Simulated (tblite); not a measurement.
**Geometry relaxation of C4H12NOPSi2 (part 1 of 3)**

System: C4H12NOPSi2, SMILES O=[P@@]1(N([SiH3])[SiH3])C=CCC1.
Method: GFN2-xTB geometry optimisation, gas phase (tblite 0.8.0).

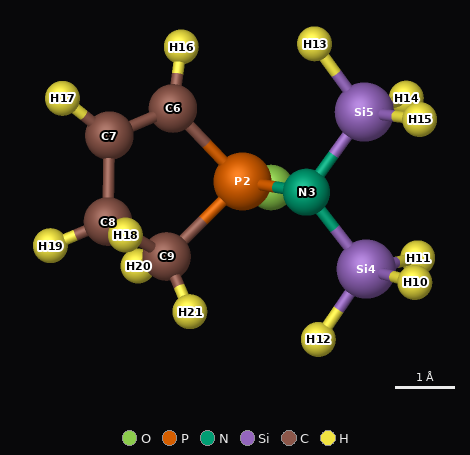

Fig. 1: The structure as given in the input (ball-and-stick view, seen at a tilt; atoms are numbered from 1 in the order of the input). Bond lengths as drawn: C–C 1.35 to 1.54 Å, C–H 1.08 to 1.10 Å, C–P 1.78 to 1.85 Å, H–Si 1.47 to 1.49 Å, N–P 1.62 Å, N–Si 1.69 to 1.70 Å and O–P 1.51 Å.

Key numbers:

| quantity | value |
| --- | --- |
| outcome | converged |
| total energy | −755.4573 eV |
| hardware | 1 CPU thread, shared host |
| wall time | 2.8 s |
| peak memory | 0.18 GiB |

Input file:
```
{"job": {"kind": "relax", "xc": "GFN2-xTB", "basis": "xTB"}, "charge": 0, "multiplicity": 1}
O     -0.042200    -1.639700     1.541500
P      0.186000    -0.458200     0.621300
N     -1.112200     0.157600    -0.136800
Si    -2.102700    -1.041000    -0.809400
Si    -2.076100     1.023700     0.966400
C      1.315000     0.823600     1.126600
C      2.265100     1.113000     0.215000
C      2.218800     0.287200    -1.025800
C      1.393200    -0.965400    -0.690400
H     -3.143600    -0.415900    -1.645000
H     -2.755900    -1.890400     0.227500
H     -1.284400    -1.894300    -1.694200
H     -1.260300     2.119200     1.537300
H     -2.554500     0.169600     2.061900
H     -3.218800     1.666400     0.255200
H      1.241400     1.330400     2.094800
H      3.010900     1.886400     0.362900
H      1.734800     0.856100    -1.828200
H      3.214600    -0.000100    -1.355900
H      2.046500    -1.727100    -0.250300
H      0.915500    -1.384100    -1.574800
```

The first line tells a small driver script what to run in tblite; the rest is the geometry in Å.

Launched with:
```bash
OMP_NUM_THREADS=1 python <driver script> task.json out
```

Log:
```
step      E/eV     max force
  0    -754.73201    4.834
  1    -755.06618    2.812
  2    -755.15012    0.636
  3    -755.17097    0.442
  4    -755.20819    0.328
  5    -755.22312    0.427
  6    -755.23856    0.344
  7    -755.24859    0.342
  8    -755.25775    0.274
  9    -755.26620    0.253
 10    -755.27489    0.267
 11    -755.28250    0.193
 12    -755.29084    0.210
 13    -755.29908    0.219
 14    -755.30600    0.196
 15    -755.31138    0.182
 16    -755.31622    0.166
 17    -755.32103    0.163
 18    -755.32541    0.171
 19    -755.32881    0.123
 20    -755.33146    0.136
 21    -755.33375    0.122
 22    -755.33561    0.093
 23    -755.33694    0.074
 24    -755.33808    0.085
 25    -755.33936    0.096
 26    -755.34061    0.094
 27    -755.34146    0.065
 28    -755.34196    0.054
 29    -755.34248    0.066
 30    -755.34328    0.079
 31    -755.34435    0.086
 32    -755.34535    0.071
 33    -755.34610    0.056
 34    -755.34679    0.064
 35    -755.34767    0.090
 36    -755.34872    0.083
 37    -755.34964    0.084
 38    -755.35027    0.068
 39    -755.35075    0.052
 40    -755.35121    0.045
 41    -755.35177    0.058
 42    -755.35251    0.070
 43    -755.35348    0.084
 44    -755.35455    0.081
 45    -755.35549    0.066
 46    -755.35629    0.061
 47    -755.35714    0.069
 48    -755.35834    0.094
 49    -755.35994    0.113
 50    -755.36159    0.082
 51    -755.36305    0.087
 52    -755.36440    0.078
 53    -755.36596    0.118
 54    -755.36778    0.122
 55    -755.36962    0.092
 56    -755.37156    0.106
 57    -755.37394    0.128
 58    -755.37332    0.244
 59    -755.37854    0.150
 60    -755.38042    0.097
 61    -755.38303    0.112
 62    -755.38382    0.118
 63    -755.38592    0.073
 64    -755.38696    0.053
 65    -755.38770    0.063
 66    -755.38827    0.076
 67    -755.38907    0.063
 68    -755.38985    0.054
 69    -755.39055    0.054
 70    -755.39109    0.049
 71    -755.39154    0.049
 72    -755.39189    0.036
 73    -755.39216    0.038
 74    -755.39247    0.038
 75    -755.39289    0.043
 76    -755.39322    0.040
 77    -755.39353    0.053
 78    -755.39382    0.052
 79    -755.39417    0.050
 80    -755.39453    0.034
 81    -755.39482    0.037
 82    -755.39503    0.034
 83    -755.39523    0.038
 84    -755.39547    0.032
 85    -755.39569    0.023
 86    -755.39584    0.027
 87    -755.39596    0.024
 88    -755.39606    0.024
 89    -755.39620    0.024
 90    -755.39636    0.029
 91    -755.39654    0.028
 92    -755.39671    0.029
 93    -755.39687    0.025
 94    -755.39703    0.026
 95    -755.39719    0.032
 96    -755.39741    0.040
 97    -755.39770    0.039
 98    -755.39807    0.040
 99    -755.39845    0.046
100    -755.39881    0.043
101    -755.39912    0.040
102    -755.39938    0.033
103    -755.39963    0.035
104    -755.39989    0.046
105    -755.40023    0.054
106    -755.40064    0.052
107    -755.40100    0.038
108    -755.40123    0.035
109    -755.40139    0.034
110    -755.40158    0.037
111    -755.40186    0.040
112    -755.40218    0.050
113    -755.40244    0.042
114    -755.40263    0.032
115    -755.40282    0.030
116    -755.40305    0.035
117    -755.40335    0.041
118    -755.40377    0.044
119    -755.40434    0.054
120    -755.40492    0.048
121    -755.40531    0.044
122    -755.40554    0.033
123    -755.40573    0.032
124    -755.40605    0.036
125    -755.40639    0.036
126    -755.40667    0.041
127    -755.40683    0.034
128    -755.40694    0.024
129    -755.40705    0.020
130    -755.40713    0.019
131    -755.40720    0.025
132    -755.40726    0.020
133    -755.40734    0.021
134    -755.40743    0.019
135    -755.40751    0.019
136    -755.40759    0.020
137    -755.40767    0.025
138    -755.40779    0.032
139    -755.40795    0.030
140    -755.40811    0.028
141    -755.40829    0.033
142    -755.40850    0.042
143    -755.40883    0.047
144    -755.40931    0.084
145    -755.41027    0.076
146    -755.41155    0.079
147    -755.41362    0.083
148    -755.40663    0.331
149    -755.41516    0.061
150    -755.41591    0.053
151    -755.41643    0.131
152    -755.41750    0.051
153    -755.41776    0.050
154    -755.41808    0.045
155    -755.41839    0.042
156    -755.41862    0.028
157    -755.41875    0.026
158    -755.41886    0.027
159    -755.41898    0.026
160    -755.41908    0.022
161    -755.41916    0.018
162    -755.41923    0.021
163    -755.41929    0.023
164    -755.41936    0.024
165    -755.41948    0.027
166    -755.41966    0.029
167    -755.41992    0.030
168    -755.42020    0.037
169    -755.42051    0.044
170    -755.42089    0.049
171    -755.42143    0.049
172    -755.42220    0.064
173    -755.42315    0.072
174    -755.42408    0.059
175    -755.42476    0.052
176    -755.42524    0.042
177    -755.42564    0.039
178    -755.42594    0.041
179    -755.42615    0.038
180    -755.42632    0.042
181    -755.42651    0.035
182    -755.42677    0.040
183    -755.42724    0.057
184    -755.42751    0.041
185    -755.42799    0.041
186    -755.42832    0.034
187    -755.42865    0.041
188    -755.42916    0.053
189    -755.42988    0.062
190    -755.43081    0.077
191    -755.43160    0.099
192    -755.43249    0.080
193    -755.43332    0.083
194    -755.43435    0.069
195    -755.43534    0.055
196    -755.43646    0.058
197    -755.43733    0.075
198    -755.43814    0.083
199    -755.43892    0.072
200    -755.43984    0.072
201    -755.44080    0.074
202    -755.44219    0.099
203    -755.44315    0.079
204    -755.44399    0.057
205    -755.44460    0.067
206    -755.44502    0.073
207    -755.44552    0.064
208    -755.44604    0.036
209    -755.44625    0.029
210    -755.44647    0.020
211    -755.44664    0.028
212    -755.44685    0.026
213    -755.44708    0.033
214    -755.44732    0.035
215    -755.44750    0.025
216    -755.44761    0.029
217    -755.44769    0.027
218    -755.44778    0.020
219    -755.44785    0.014
220    -755.44789    0.014
221    -755.44794    0.014
222    -755.44797    0.013
223    -755.44800    0.012
224    -755.44804    0.014
225    -755.44809    0.015
226    -755.44815    0.016
227    -755.44822    0.020
228    -755.44831    0.020
229    -755.44841    0.026
230    -755.44856    0.022
231    -755.44873    0.041
232    -755.44907    0.034
233    -755.44955    0.056
234    -755.45005    0.068
235    -755.44975    0.141
236    -755.45090    0.044
237    -755.45143    0.035
238    -755.45094    0.184
239    -755.45276    0.053
240    -755.45335    0.042
241    -755.45088    0.227
242    -755.45428    0.036
243    -755.45479    0.039
244    -755.45504    0.117
245    -755.45586    0.038
246    -755.45615    0.035
247    -755.45670    0.036
248    -755.45685    0.031
249    -755.45701    0.027
250    -755.45711    0.029
251    -755.45720    0.022
252    -755.45725    0.014
253    -755.45728    0.009
```

Trajectory as extended XYZ (Å, eV, eV/Å), 23 of the 254 frames kept, from step=0 to step=253:
```
21
Properties=species:S:1:pos:R:3:forces:R:3 step=0 energy=-754.73201
O    -0.0422   -1.6397    1.5415   -0.1080   2.2340  -0.9900
P     0.1860   -0.4582    0.6213    2.3720  -4.0470   1.1690
N    -1.1122    0.1576   -0.1368   -0.2930   1.2040  -0.6480
Si   -2.1027   -1.0410   -0.8094   -1.2230  -2.2130  -1.1720
Si   -2.0761    1.0237    0.9664   -1.0380   1.7790   1.4110
C     1.3150    0.8236    1.1266    0.7600   1.4910   0.3550
C     2.2651    1.1130    0.2150   -1.0590  -0.3830   0.9450
C     2.2188    0.2872   -1.0258   -0.2080  -0.2730  -0.0410
C     1.3932   -0.9654   -0.6904   -0.0670   0.4020  -0.4080
H    -3.1436   -0.4159   -1.6450    0.2640   0.1240   0.2350
H    -2.7559   -1.8904    0.2275    0.2060   0.2500  -0.3790
H    -1.2844   -1.8943   -1.6942   -0.0740   0.1710   0.1870
H    -1.2603    2.1192    1.5373   -0.0090  -0.2240  -0.1550
H    -2.5545    0.1696    2.0619   -0.0180   0.1090  -0.0690
H    -3.2188    1.6664    0.2552    0.4610  -0.3770   0.0980
H     1.2414    1.3304    2.0948    0.0330  -0.1690  -0.4160
H     3.0109    1.8864    0.3629   -0.0810  -0.2020  -0.0820
H     1.7348    0.8561   -1.8282    0.0940  -0.0100   0.0350
H     3.2146   -0.0001   -1.3559    0.1640   0.1160  -0.0980
H     2.0465   -1.7271   -0.2503   -0.2290   0.0820   0.0460
H     0.9155   -1.3841   -1.5748    0.0550  -0.0660  -0.0230
21
Properties=species:S:1:pos:R:3:forces:R:3 step=12 energy=-755.29084
O    -0.0360   -1.5614    1.6350    0.0360  -0.0250  -0.0500
P     0.2250   -0.5337    0.6213    0.1360   0.0770  -0.1350
N    -1.1759    0.1141   -0.0800    0.0070  -0.1340   0.1590
Si   -2.1242   -1.1353   -0.8611    0.0090   0.0320  -0.0070
Si   -2.0644    1.1042    1.0603    0.0210  -0.0840  -0.0440
C     1.2765    0.8555    1.1219   -0.0800  -0.0370   0.1770
C     2.2235    1.0948    0.2294   -0.0980   0.0660   0.1190
C     2.2049    0.2795   -1.0215    0.0360   0.0600  -0.0080
C     1.3949   -0.9819   -0.7410   -0.0150   0.0170   0.0010
H    -3.0947   -0.3685   -1.6365    0.0060  -0.0010  -0.0350
H    -2.7823   -1.9889    0.1245   -0.0270  -0.0710  -0.0520
H    -1.2515   -1.9313   -1.7238    0.0020   0.0400   0.0100
H    -1.1817    2.1632    1.5432    0.0400  -0.0180  -0.0350
H    -2.6044    0.2931    2.1524    0.0340   0.0910   0.0670
H    -3.1525    1.6330    0.2495   -0.0460   0.0880  -0.0450
H     1.1914    1.3449    2.0787   -0.0230   0.0230  -0.0230
H     2.9841    1.8512    0.3435    0.0350   0.0750   0.0060
H     1.7443    0.8757   -1.8127   -0.0710  -0.0190  -0.0670
H     3.2263    0.0639   -1.3343    0.0680  -0.1440  -0.0800
H     2.0311   -1.7545   -0.3097    0.1180  -0.0690   0.1270
H     0.9567   -1.4006   -1.6397   -0.1900   0.0320  -0.0840
21
Properties=species:S:1:pos:R:3:forces:R:3 step=23 energy=-755.33694
O     0.0571   -1.6168    1.6507   -0.0200  -0.0210   0.0000
P     0.2437   -0.5659    0.6446    0.0420   0.0100   0.0320
N    -1.2104    0.0255    0.0067    0.0490  -0.0340   0.0130
Si   -2.1327   -1.1700   -0.8749    0.0110  -0.0050   0.0090
Si   -2.0546    1.1182    1.0778    0.0270  -0.0010  -0.0230
C     1.2534    0.8570    1.1334    0.0290   0.0040   0.0180
C     2.2009    1.1081    0.2419   -0.0470   0.0240  -0.0460
C     2.2013    0.2860   -1.0123   -0.0360  -0.0220  -0.0250
C     1.3908   -0.9771   -0.7409   -0.0370  -0.0570   0.0050
H    -3.0556   -0.3499   -1.6585    0.0040  -0.0260   0.0110
H    -2.8333   -2.1080    0.0034    0.0050   0.0300  -0.0240
H    -1.2225   -1.9137   -1.7487   -0.0240   0.0300   0.0100
H    -1.1097    2.1579    1.4825    0.0060   0.0240  -0.0460
H    -2.6024    0.4535    2.2619    0.0050   0.0000  -0.0160
H    -3.1116    1.6705    0.2335    0.0060  -0.0120   0.0140
H     1.1423    1.3683    2.0748    0.0240  -0.0100   0.0180
H     2.9445    1.8865    0.3468   -0.0330  -0.0010   0.0110
H     1.7357    0.8643   -1.8148   -0.0140   0.0730  -0.0040
H     3.2171    0.0489   -1.3375    0.0220   0.0150   0.0600
H     2.0345   -1.7640   -0.3398    0.0010  -0.0250   0.0290
H     0.9027   -1.3623   -1.6313   -0.0200   0.0060  -0.0450
21
Properties=species:S:1:pos:R:3:forces:R:3 step=34 energy=-755.34679
O     0.0772   -1.6583    1.6625   -0.0390  -0.0170   0.0010
P     0.2575   -0.5939    0.6701   -0.0200  -0.0400   0.0020
N    -1.1932   -0.0016    0.0283   -0.0310  -0.0070   0.0070
Si   -2.1260   -1.1744   -0.8713   -0.0020   0.0100  -0.0060
Si   -2.0251    1.1284    1.0657   -0.0080   0.0140  -0.0060
C     1.2567    0.8335    1.1672    0.0030   0.0220  -0.0540
C     2.1646    1.1194    0.2461    0.0040   0.0110  -0.0590
C     2.1786    0.2916   -1.0041    0.0080  -0.0090  -0.0210
C     1.3768   -0.9816   -0.7406    0.0620   0.0000  -0.0150
H    -3.0474   -0.3503   -1.6513    0.0050   0.0180   0.0170
H    -2.8483   -2.1213   -0.0234    0.0260   0.0110   0.0160
H    -1.2200   -1.8946   -1.7644   -0.0010  -0.0250  -0.0020
H    -1.0761    2.1896    1.3982    0.0110   0.0080   0.0020
H    -2.5728    0.4988    2.2684    0.0410   0.0150   0.0130
H    -3.0961    1.6571    0.2270   -0.0200  -0.0060  -0.0270
H     1.1602    1.3449    2.1103   -0.0180  -0.0390   0.0120
H     2.8829    1.9237    0.3287   -0.0130   0.0000   0.0320
H     1.7299    0.8673   -1.8201   -0.0050   0.0160   0.0440
H     3.2066    0.0619   -1.2992   -0.0160   0.0160   0.0040
H     2.0302   -1.7737   -0.3657    0.0080  -0.0200   0.0050
H     0.8748   -1.3494   -1.6328    0.0020   0.0230   0.0340
21
Properties=species:S:1:pos:R:3:forces:R:3 step=46 energy=-755.35629
O     0.0527   -1.7261    1.6452    0.0030  -0.0220  -0.0250
P     0.2601   -0.6439    0.6777   -0.0030   0.0110  -0.0060
N    -1.1739   -0.0226    0.0289   -0.0100   0.0310   0.0230
Si   -2.1199   -1.1808   -0.8701   -0.0020   0.0040   0.0090
Si   -1.9823    1.1559    1.0284    0.0080   0.0340   0.0260
C     1.2417    0.7836    1.1986   -0.0200   0.0250  -0.0040
C     2.1182    1.1221    0.2655   -0.0050   0.0180  -0.0020
C     2.1564    0.3055   -0.9911   -0.0090   0.0110   0.0030
C     1.3839   -0.9896   -0.7416    0.0150   0.0040   0.0010
H    -3.0322   -0.3227   -1.6191   -0.0410  -0.0130  -0.0380
H    -2.8236   -2.1262   -0.0113   -0.0380  -0.0320   0.0350
H    -1.2376   -1.9110   -1.7772    0.0260  -0.0190  -0.0310
H    -1.0376    2.2450    1.2767    0.0160   0.0220  -0.0460
H    -2.4500    0.6060    2.3022   -0.0020  -0.0120  -0.0160
H    -3.0920    1.6163    0.1962    0.0160  -0.0110   0.0330
H     1.1324    1.2754    2.1505   -0.0030  -0.0120   0.0120
H     2.7933    1.9620    0.3499    0.0380  -0.0110   0.0140
H     1.6978    0.8792   -1.8020   -0.0330   0.0120   0.0210
H     3.1934    0.1160   -1.2829   -0.0260  -0.0470   0.0030
H     2.0505   -1.7845   -0.3986    0.0260  -0.0030   0.0100
H     0.8598   -1.3428   -1.6263    0.0430   0.0090  -0.0220
```

Hardware: one thread of Arm Neoverse V1. The machine was shared with other jobs.
